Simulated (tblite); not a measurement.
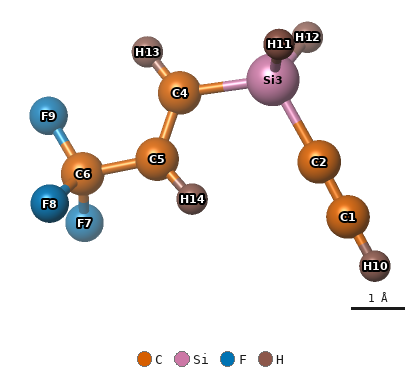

**Figure 1.** The input geometry (ball-and-stick view, seen at a tilt; atoms are numbered from 1 in the order of the input).

# Run report: C$_{5}$H$_{5}$F$_{3}$Si, geometry relaxation (part 1 of 2)

System: C$_{5}$H$_{5}$F$_{3}$Si.
Method: GFN2-xTB geometry optimisation, gas phase (tblite 0.8.0).

It belongs to a series of runs on one base structure; here: constitutional isomer.

### Input file
```
{"job": {"kind": "relax", "xc": "GFN2-xTB", "basis": "xTB"}, "charge": 0, "multiplicity": 1}
C     -2.734500    -1.446000     0.604100
C     -2.234300    -0.399500     0.324100
Si    -1.412200     1.175300    -0.058800
C      0.433400     1.011500    -0.069900
C      0.878500    -0.262800    -0.063600
C      2.351100    -0.477100    -0.073600
F      2.624600    -1.169600     1.097800
F      2.716100    -1.270600    -1.140900
F      3.037100     0.703600    -0.053900
H     -3.206900    -2.384300     0.848500
H     -1.894000     1.549300    -1.416100
H     -1.822000     2.201900     0.945100
H      1.086900     1.856500    -0.043700
H      0.175800    -1.088700    -0.081100
```

The first line tells a small driver script what to run in tblite; the rest is the geometry in Å.

Launch command:
```bash
OMP_NUM_THREADS=1 python <driver script> task.json out
```

### What the program printed
```
step      E/eV     max force
  0    -790.84835    2.237
  1    -791.00194    2.719
  2    -791.09924    2.887
  3    -791.14812    1.844
  4    -791.18922    0.480
  5    -791.20613    0.322
  6    -791.21825    0.429
  7    -791.22729    0.388
  8    -791.23500    0.231
  9    -791.24101    0.254
 10    -791.24560    0.180
 11    -791.24964    0.170
 12    -791.25352    0.144
 13    -791.25652    0.155
 14    -791.25809    0.083
 15    -791.25876    0.063
 16    -791.25916    0.053
 17    -791.25955    0.058
 18    -791.26002    0.066
 19    -791.26048    0.072
 20    -791.26078    0.056
 21    -791.26095    0.031
 22    -791.26108    0.033
 23    -791.26126    0.042
 24    -791.26146    0.046
 25    -791.26167    0.046
 26    -791.26186    0.042
 27    -791.26206    0.045
 28    -791.26229    0.045
 29    -791.26250    0.047
 30    -791.26267    0.038
 31    -791.26280    0.030
 32    -791.26291    0.032
 33    -791.26298    0.018
 34    -791.26303    0.022
 35    -791.26307    0.023
 36    -791.26314    0.033
 37    -791.26325    0.042
 38    -791.26338    0.034
 39    -791.26349    0.023
 40    -791.26359    0.025
 41    -791.26370    0.030
 42    -791.26386    0.037
 43    -791.26405    0.039
 44    -791.26427    0.047
 45    -791.26451    0.046
 46    -791.26478    0.048
 47    -791.26504    0.045
 48    -791.26522    0.032
 49    -791.26531    0.027
 50    -791.26540    0.028
 51    -791.26555    0.044
 52    -791.26573    0.045
 53    -791.26588    0.037
 54    -791.26596    0.028
 55    -791.26600    0.017
 56    -791.26604    0.016
 57    -791.26609    0.014
 58    -791.26612    0.018
 59    -791.26615    0.014
 60    -791.26617    0.011
 61    -791.26618    0.008
```

### Trajectory as extended XYZ (Å, eV, eV/Å), 34 of the 62 frames kept, from step=0 to step=61
```
14
Properties=species:S:1:pos:R:3:forces:R:3 step=0 energy=-790.84835
C    -2.7345   -1.4460    0.6041   -0.8630  -1.7120   0.4490
C    -2.2343   -0.3995    0.3241    0.2250   0.1540   0.0340
Si   -1.4122    1.1753   -0.0588   -1.0240   1.6840  -0.2910
C     0.4334    1.0115   -0.0699   -0.0930  -1.8400   0.1690
C     0.8785   -0.2628   -0.0636   -0.2920   2.1590  -0.5060
C     2.3511   -0.4771   -0.0736   -0.4200  -0.8300   0.5330
F     2.6246   -1.1696    1.0978    0.6960   0.4920  -1.1190
F     2.7161   -1.2706   -1.1409    0.3200   0.9650   1.1850
F     3.0371    0.7036   -0.0539   -0.1060  -1.6210  -0.2140
H    -3.2069   -2.3843    0.8485    0.3790   0.7680  -0.2130
H    -1.8940    1.5493   -1.4161    0.1710  -0.0130   0.2430
H    -1.8220    2.2019    0.9451    0.1460  -0.2980  -0.2450
H     1.0869    1.8565   -0.0437    0.2460   0.1020  -0.0630
H     0.1758   -1.0887   -0.0811    0.6150  -0.0110   0.0380
14
Properties=species:S:1:pos:R:3:forces:R:3 step=2 energy=-791.09924
C    -2.7417   -1.4587    0.6074   -0.9620  -1.9210   0.5100
C    -2.2412   -0.4237    0.3333    1.2670   2.5300  -0.5730
Si   -1.4439    1.2258   -0.0679   -0.4990  -0.5340   0.0590
C     0.4204    0.9891   -0.0642   -0.7180   1.5420   0.0660
C     0.8762   -0.2284   -0.0799    0.0410  -1.1500  -0.1470
C     2.3352   -0.5004   -0.0572   -0.4060   0.2270   0.0030
F     2.6483   -1.1559    1.0639    0.5370  -0.2840   0.1690
F     2.7273   -1.2408   -1.1038    0.3430  -0.0040   0.0740
F     3.0361    0.6516   -0.0610    0.3150  -0.4310  -0.0930
H    -3.2007   -2.3717    0.8447   -0.0550  -0.1580   0.0270
H    -1.8890    1.5500   -1.4102   -0.0560   0.1730  -0.2820
H    -1.8179    2.1942    0.9388   -0.0850   0.2560   0.2410
H     1.0905    1.8537   -0.0459   -0.2290  -0.3950  -0.0390
H     0.1994   -1.0853   -0.0800    0.5080   0.1500  -0.0140
14
Properties=species:S:1:pos:R:3:forces:R:3 step=4 energy=-791.18922
C    -2.7447   -1.4629    0.6086    0.0870   0.2450  -0.0590
C    -2.2316   -0.4078    0.3320   -0.1110  -0.2510   0.1390
Si   -1.4608    1.2247   -0.0687   -0.2500   0.0060  -0.0080
C     0.4043    1.0063   -0.0621   -0.2250  -0.1930  -0.0040
C     0.8715   -0.2322   -0.0857   -0.1990   0.4370   0.0090
C     2.3244   -0.4993   -0.0543    0.0760   0.0000   0.0310
F     2.6663   -1.1615    1.0633    0.2610  -0.1830   0.0730
F     2.7384   -1.2370   -1.0967    0.1740  -0.1000  -0.0110
F     3.0443    0.6329   -0.0645    0.2530  -0.0950  -0.0360
H    -3.2042   -2.3800    0.8464    0.0280   0.0020  -0.0130
H    -1.8898    1.5550   -1.4171   -0.0680   0.1630  -0.2370
H    -1.8196    2.2000    0.9442   -0.0890   0.1940   0.1650
H     1.0868    1.8455   -0.0473   -0.0790  -0.0610  -0.0180
H     0.2142   -1.0843   -0.0802    0.1430  -0.1650  -0.0300
14
Properties=species:S:1:pos:R:3:forces:R:3 step=6 energy=-791.21825
C    -2.7458   -1.4605    0.6083   -0.1310  -0.2070   0.0610
C    -2.2310   -0.4091    0.3380   -0.0070   0.0900   0.0300
Si   -1.4846    1.2297   -0.0704   -0.1410   0.1670  -0.0300
C     0.3833    1.0083   -0.0612   -0.1090   0.1440  -0.0270
C     0.8633   -0.2178   -0.0880    0.2250  -0.3490   0.1080
C     2.3240   -0.5007   -0.0502    0.2350  -0.0300   0.0120
F     2.6883   -1.1721    1.0633   -0.0310  -0.0260  -0.0740
F     2.7520   -1.2389   -1.0912   -0.0540  -0.0970   0.0050
F     3.0618    0.6172   -0.0681    0.1670   0.0860   0.0280
H    -3.2031   -2.3817    0.8459    0.0750   0.0800  -0.0310
H    -1.8936    1.5662   -1.4319   -0.0580   0.1180  -0.0740
H    -1.8251    2.2121    0.9545   -0.0770   0.0760   0.0320
H     1.0797    1.8384   -0.0490   -0.1750  -0.0020  -0.0030
H     0.2304   -1.0917   -0.0821    0.0820  -0.0520  -0.0360
14
Properties=species:S:1:pos:R:3:forces:R:3 step=7 energy=-791.22729
C    -2.7479   -1.4611    0.6088   -0.0840  -0.1160   0.0400
C    -2.2319   -0.4094    0.3417   -0.0250   0.1270   0.0080
Si   -1.4983    1.2353   -0.0718   -0.0520   0.1470  -0.0340
C     0.3726    1.0090   -0.0615    0.0240  -0.0470  -0.0320
C     0.8639   -0.2160   -0.0863    0.2410  -0.2820   0.1130
C     2.3294   -0.5017   -0.0484    0.1870  -0.0030  -0.0070
F     2.6972   -1.1777    1.0622   -0.0840   0.0210  -0.0830
F     2.7568   -1.2424   -1.0893   -0.1040  -0.0710   0.0050
F     3.0735    0.6128   -0.0689    0.1100   0.0830   0.0430
H    -3.2014   -2.3816    0.8452    0.0360  -0.0040  -0.0080
H    -1.8967    1.5739   -1.4402   -0.0560   0.0970   0.0090
H    -1.8295    2.2193    0.9599   -0.0750   0.0280  -0.0280
H     1.0727    1.8357   -0.0498   -0.1900   0.0390   0.0020
H     0.2389   -1.0967   -0.0837    0.0710  -0.0200  -0.0280
14
Properties=species:S:1:pos:R:3:forces:R:3 step=9 energy=-791.24101
C    -2.7521   -1.4612    0.6099    0.0330   0.1110  -0.0160
C    -2.2372   -0.4057    0.3485   -0.0940   0.0870  -0.0090
Si   -1.5184    1.2483   -0.0754    0.1330  -0.0260  -0.0140
C     0.3603    1.0000   -0.0639    0.1020  -0.2330  -0.0060
C     0.8751   -0.2212   -0.0775    0.0650   0.0340   0.0110
C     2.3468   -0.5018   -0.0469   -0.0270   0.0270  -0.0140
F     2.7064   -1.1858    1.0584   -0.0070   0.0380  -0.0040
F     2.7583   -1.2524   -1.0879   -0.0630   0.0240  -0.0020
F     3.0969    0.6114   -0.0676    0.0150  -0.0530   0.0220
H    -3.1976   -2.3837    0.8442    0.0040  -0.0730   0.0130
H    -1.9051    1.5913   -1.4518   -0.0460   0.0690   0.1180
H    -1.8407    2.2321    0.9661   -0.0550  -0.0280  -0.1070
H     1.0513    1.8346   -0.0508   -0.1610   0.0390   0.0010
H     0.2552   -1.1064   -0.0876    0.1020  -0.0160   0.0080
14
Properties=species:S:1:pos:R:3:forces:R:3 step=11 energy=-791.24964
C    -2.7542   -1.4574    0.6105    0.0240   0.0790  -0.0100
C    -2.2471   -0.3966    0.3514   -0.1060   0.0220  -0.0130
Si   -1.5194    1.2536   -0.0781    0.1070  -0.1310   0.0170
C     0.3590    0.9844   -0.0659   -0.0300   0.0010   0.0220
C     0.8883   -0.2284   -0.0708   -0.0820   0.0960  -0.0750
C     2.3576   -0.5006   -0.0470   -0.0680  -0.0200   0.0200
F     2.7095   -1.1878    1.0563    0.0880  -0.0040   0.0690
F     2.7536   -1.2576   -1.0886    0.0250   0.0560  -0.0300
F     3.1118    0.6097   -0.0650   -0.0090  -0.0930  -0.0180
H    -3.1934   -2.3868    0.8438    0.0470   0.0420  -0.0100
H    -1.9134    1.6066   -1.4499   -0.0230   0.0580   0.1140
H    -1.8512    2.2374    0.9617   -0.0170  -0.0340  -0.1130
H     1.0270    1.8367   -0.0512   -0.0560   0.0030  -0.0030
H     0.2710   -1.1138   -0.0893    0.0990  -0.0760   0.0310
14
Properties=species:S:1:pos:R:3:forces:R:3 step=13 energy=-791.25652
C    -2.7558   -1.4515    0.6110   -0.0250  -0.0380   0.0120
C    -2.2621   -0.3854    0.3525   -0.0600  -0.0050  -0.0220
Si   -1.5151    1.2509   -0.0795   -0.0650  -0.0580   0.0170
C     0.3552    0.9735   -0.0659   -0.0610   0.1420   0.0160
C     0.8954   -0.2312   -0.0704   -0.0510  -0.0320  -0.0340
C     2.3625   -0.5016   -0.0452    0.0230  -0.0430   0.0250
F     2.7183   -1.1892    1.0580    0.0500  -0.0190   0.0380
F     2.7513   -1.2574   -1.0902    0.0440   0.0140  -0.0320
F     3.1239    0.6011   -0.0642   -0.0090   0.0060  -0.0240
H    -3.1864   -2.3863    0.8427    0.0440   0.0760  -0.0120
H    -1.9219    1.6238   -1.4399   -0.0020   0.0420   0.0550
H    -1.8611    2.2392    0.9494    0.0170  -0.0150  -0.0680
H     1.0026    1.8388   -0.0519    0.0670   0.0160   0.0000
H     0.2923   -1.1252   -0.0886    0.0270  -0.0860   0.0280
14
Properties=species:S:1:pos:R:3:forces:R:3 step=15 energy=-791.25876
C    -2.7570   -1.4501    0.6115   -0.0190  -0.0260   0.0060
C    -2.2703   -0.3819    0.3519   -0.0370  -0.0030  -0.0250
Si   -1.5181    1.2478   -0.0795   -0.0480   0.0130  -0.0050
C     0.3514    0.9740   -0.0651    0.0200   0.0080   0.0020
C     0.8947   -0.2311   -0.0719    0.0120  -0.0330   0.0220
C     2.3644   -0.5038   -0.0434    0.0210   0.0010  -0.0080
F     2.7249   -1.1908    1.0599   -0.0030  -0.0010  -0.0160
F     2.7534   -1.2564   -1.0915    0.0190  -0.0080   0.0000
F     3.1279    0.5972   -0.0652   -0.0170   0.0380  -0.0060
H    -3.1826   -2.3841    0.8422   -0.0070  -0.0220   0.0150
H    -1.9251    1.6323   -1.4342   -0.0090   0.0350   0.0080
H    -1.8637    2.2396    0.9423    0.0090   0.0140  -0.0170
H     0.9978    1.8402   -0.0521    0.0630   0.0060   0.0030
H     0.3016   -1.1333   -0.0869   -0.0040  -0.0230   0.0200
14
Properties=species:S:1:pos:R:3:forces:R:3 step=17 energy=-791.25955
C    -2.7584   -1.4511    0.6119   -0.0080   0.0040  -0.0030
C    -2.2752   -0.3819    0.3499   -0.0300  -0.0080  -0.0200
Si   -1.5213    1.2471   -0.0796    0.0390   0.0080  -0.0090
C     0.3518    0.9747   -0.0647    0.0270  -0.0510   0.0020
C     0.8945   -0.2324   -0.0711    0.0110   0.0150   0.0180
C     2.3660   -0.5043   -0.0435   -0.0150   0.0190  -0.0140
F     2.7264   -1.1913    1.0596    0.0040   0.0090  -0.0240
F     2.7556   -1.2565   -1.0921    0.0130   0.0050   0.0140
F     3.1272    0.5990   -0.0660   -0.0210   0.0090  -0.0010
H    -3.1822   -2.3848    0.8432   -0.0210  -0.0490   0.0220
H    -1.9264    1.6367   -1.4322   -0.0150   0.0330  -0.0150
H    -1.8636    2.2407    0.9393   -0.0020   0.0280   0.0100
H     1.0017    1.8407   -0.0519    0.0150  -0.0400   0.0010
H     0.3033   -1.1370   -0.0849    0.0040   0.0190   0.0180
14
Properties=species:S:1:pos:R:3:forces:R:3 step=18 energy=-791.26002
C    -2.7598   -1.4520    0.6122   -0.0050   0.0110  -0.0060
C    -2.2796   -0.3818    0.3479   -0.0220  -0.0120  -0.0160
Si   -1.5222    1.2468   -0.0800    0.0660  -0.0030  -0.0060
C     0.3530    0.9741   -0.0643    0.0080  -0.0510   0.0030
C     0.8951   -0.2336   -0.0698    0.0020   0.0270   0.0050
C     2.3669   -0.5041   -0.0440   -0.0240   0.0180  -0.0080
F     2.7274   -1.1914    1.0588    0.0160   0.0110  -0.0150
F     2.7571   -1.2566   -1.0922    0.0120   0.0140   0.0120
F     3.1261    0.6008   -0.0665   -0.0180  -0.0050  -0.0010
H    -3.1823   -2.3865    0.8444   -0.0160  -0.0350   0.0180
H    -1.9279    1.6409   -1.4309   -0.0120   0.0270  -0.0200
H    -1.8636    2.2421    0.9372   -0.0030   0.0270   0.0180
H     1.0045    1.8400   -0.0518   -0.0100  -0.0620  -0.0020
H     0.3046   -1.1391   -0.0829    0.0060   0.0320   0.0180
14
Properties=species:S:1:pos:R:3:forces:R:3 step=20 energy=-791.26078
C    -2.7630   -1.4536    0.6125   -0.0070   0.0070  -0.0080
C    -2.2887   -0.3815    0.3434    0.0060  -0.0050  -0.0110
Si   -1.5212    1.2462   -0.0809    0.0230  -0.0100   0.0020
C     0.3545    0.9712   -0.0635   -0.0270  -0.0150   0.0030
C     0.8967   -0.2357   -0.0676   -0.0050   0.0000  -0.0130
C     2.3680   -0.5033   -0.0450   -0.0030   0.0010   0.0070
F     2.7304   -1.1909    1.0567    0.0260   0.0110   0.0090
F     2.7605   -1.2557   -1.0920    0.0040   0.0200  -0.0070
F     3.1238    0.6034   -0.0675   -0.0040   0.0000  -0.0020
H    -3.1827   -2.3904    0.8473    0.0010   0.0180   0.0030
H    -1.9311    1.6501   -1.4292    0.0070   0.0070  -0.0050
H    -1.8639    2.2458    0.9338    0.0100   0.0000   0.0110
H     1.0081    1.8356   -0.0516   -0.0230  -0.0510  -0.0060
H     0.3080   -1.1417   -0.0785   -0.0080   0.0170   0.0150
14
Properties=species:S:1:pos:R:3:forces:R:3 step=22 energy=-791.26108
C    -2.7645   -1.4537    0.6121   -0.0050   0.0040  -0.0060
C    -2.2909   -0.3816    0.3414    0.0150   0.0050  -0.0100
Si   -1.5203    1.2458   -0.0811   -0.0330   0.0030   0.0010
C     0.3533    0.9691   -0.0631   -0.0130  -0.0080  -0.0010
C     0.8970   -0.2364   -0.0676    0.0000  -0.0270   0.0000
C     2.3681   -0.5029   -0.0449    0.0150  -0.0020   0.0040
F     2.7331   -1.1900    1.0564    0.0140   0.0100   0.0080
F     2.7619   -1.2541   -1.0921   -0.0010   0.0120  -0.0120
F     3.1231    0.6041   -0.0679    0.0000   0.0170   0.0010
H    -3.1830   -2.3908    0.8484    0.0010   0.0240   0.0000
H    -1.9316    1.6535   -1.4290    0.0160  -0.0010   0.0110
H    -1.8634    2.2470    0.9337    0.0170  -0.0170   0.0000
H     1.0078    1.8312   -0.0520   -0.0060  -0.0040  -0.0060
H     0.3086   -1.1415   -0.0763   -0.0200  -0.0170   0.0110
14
Properties=species:S:1:pos:R:3:forces:R:3 step=24 energy=-791.26146
C    -2.7666   -1.4528    0.6109    0.0010   0.0090  -0.0040
C    -2.2925   -0.3818    0.3377    0.0100   0.0070  -0.0050
Si   -1.5214    1.2454   -0.0814   -0.0290   0.0150  -0.0050
C     0.3508    0.9651   -0.0628    0.0170  -0.0130  -0.0070
C     0.8970   -0.2392   -0.0674   -0.0050  -0.0270   0.0250
C     2.3694   -0.5024   -0.0445    0.0030   0.0050  -0.0050
F     2.7380   -1.1880    1.0567    0.0040   0.0100  -0.0090
F     2.7637   -1.2510   -1.0935    0.0010   0.0020  -0.0010
F     3.1217    0.6066   -0.0683   -0.0080   0.0170   0.0030
H    -3.1835   -2.3893    0.8500   -0.0100   0.0040   0.0010
H    -1.9307    1.6577   -1.4282    0.0140  -0.0030   0.0060
H    -1.8611    2.2471    0.9338    0.0130  -0.0170   0.0050
H     1.0070    1.8248   -0.0530    0.0000   0.0360  -0.0070
H     0.3073   -1.1428   -0.0722   -0.0100  -0.0450   0.0030
14
Properties=species:S:1:pos:R:3:forces:R:3 step=26 energy=-791.26186
C    -2.7693   -1.4515    0.6093    0.0030   0.0060   0.0000
C    -2.2948   -0.3815    0.3328    0.0000   0.0000   0.0040
Si   -1.5233    1.2453   -0.0819    0.0270   0.0060  -0.0060
C     0.3494    0.9598   -0.0627    0.0150  -0.0010  -0.0070
C     0.8967   -0.2444   -0.0653   -0.0160  -0.0020   0.0260
C     2.3710   -0.5014   -0.0445   -0.0210   0.0060  -0.0040
F     2.7439   -1.1848    1.0565    0.0080   0.0020  -0.0180
F     2.7661   -1.2471   -1.0953    0.0070   0.0010   0.0120
F     3.1190    0.6112   -0.0687   -0.0230   0.0010   0.0000
H    -3.1846   -2.3874    0.8521   -0.0170  -0.0050  -0.0020
H    -1.9291    1.6632   -1.4265    0.0050   0.0020  -0.0180
H    -1.8576    2.2464    0.9338    0.0030  -0.0050   0.0240
H     1.0064    1.8196   -0.0547   -0.0120   0.0250  -0.0100
H     0.3055   -1.1477   -0.0669    0.0210  -0.0360   0.0010
14
Properties=species:S:1:pos:R:3:forces:R:3 step=28 energy=-791.26229
C    -2.7719   -1.4499    0.6076    0.0000  -0.0040   0.0050
C    -2.2969   -0.3810    0.3280   -0.0060  -0.0020   0.0100
Si   -1.5233    1.2458   -0.0830    0.0440  -0.0080  -0.0010
C     0.3490    0.9545   -0.0634   -0.0100   0.0140  -0.0010
C     0.8952   -0.2504   -0.0611   -0.0050   0.0180   0.0000
C     2.3712   -0.5000   -0.0447   -0.0170  -0.0040   0.0080
F     2.7505   -1.1814    1.0549    0.0110  -0.0130  -0.0030
F     2.7688   -1.2431   -1.0964    0.0000   0.0020   0.0070
F     3.1141    0.6162   -0.0691   -0.0340   0.0000  -0.0070
H    -3.1871   -2.3853    0.8539   -0.0130   0.0050  -0.0090
H    -1.9267    1.6687   -1.4261    0.0010   0.0040  -0.0260
H    -1.8536    2.2448    0.9357   -0.0020  -0.0020   0.0260
H     1.0045    1.8165   -0.0573   -0.0150  -0.0130  -0.0140
H     0.3054   -1.1559   -0.0613    0.0440   0.0040   0.0050
14
Properties=species:S:1:pos:R:3:forces:R:3 step=30 energy=-791.26267
C    -2.7739   -1.4485    0.6065   -0.0010  -0.0030   0.0060
C    -2.2978   -0.3805    0.3249   -0.0050   0.0040   0.0090
Si   -1.5216    1.2462   -0.0840   -0.0100  -0.0060   0.0010
C     0.3480    0.9507   -0.0641   -0.0110   0.0050   0.0020
C     0.8936   -0.2544   -0.0574    0.0190   0.0110  -0.0150
C     2.3702   -0.4991   -0.0442    0.0120  -0.0070   0.0100
F     2.7569   -1.1793    1.0533    0.0010  -0.0170   0.0110
F     2.7709   -1.2394   -1.0966   -0.0140  -0.0030  -0.0050
F     3.1078    0.6203   -0.0699   -0.0230   0.0160  -0.0060
H    -3.1904   -2.3830    0.8547   -0.0100   0.0100  -0.0120
H    -1.9240    1.6728   -1.4277    0.0070  -0.0010  -0.0020
H    -1.8500    2.2427    0.9396    0.0020  -0.0140   0.0050
H     1.0019    1.8137   -0.0607    0.0030  -0.0170  -0.0140
H     0.3078   -1.1627   -0.0565    0.0300   0.0220   0.0090
14
Properties=species:S:1:pos:R:3:forces:R:3 step=31 energy=-791.26280
C    -2.7745   -1.4480    0.6062   -0.0010   0.0010   0.0040
C    -2.2982   -0.3803    0.3243   -0.0050   0.0060   0.0080
Si   -1.5212    1.2462   -0.0844   -0.0300  -0.0020   0.0000
C     0.3473    0.9496   -0.0643   -0.0020  -0.0030   0.0000
C     0.8935   -0.2552   -0.0566    0.0220   0.0040  -0.0100
C     2.3700   -0.4990   -0.0437    0.0180  -0.0020   0.0050
F     2.7591   -1.1791    1.0530   -0.0040  -0.0110   0.0090
F     2.7713   -1.2383   -1.0967   -0.0160  -0.0050  -0.0060
F     3.1050    0.6219   -0.0703   -0.0100   0.0180  -0.0010
H    -3.1918   -2.3820    0.8546   -0.0100   0.0060  -0.0110
H    -1.9229    1.6741   -1.4285    0.0080  -0.0030   0.0090
H    -1.8488    2.2417    0.9412    0.0030  -0.0180  -0.0030
H     1.0010    1.8122   -0.0622    0.0120  -0.0070  -0.0130
H     0.3096   -1.1643   -0.0547    0.0150   0.0160   0.0090
```

Cost: the GFN2-xTB geometry optimisation behind this (14 atoms in its input) took 1.3 s of wall time on one thread of Intel Xeon at 2.5 GHz, with a peak memory of 0.18 GiB. The host was shared with other jobs, which can slow a run.
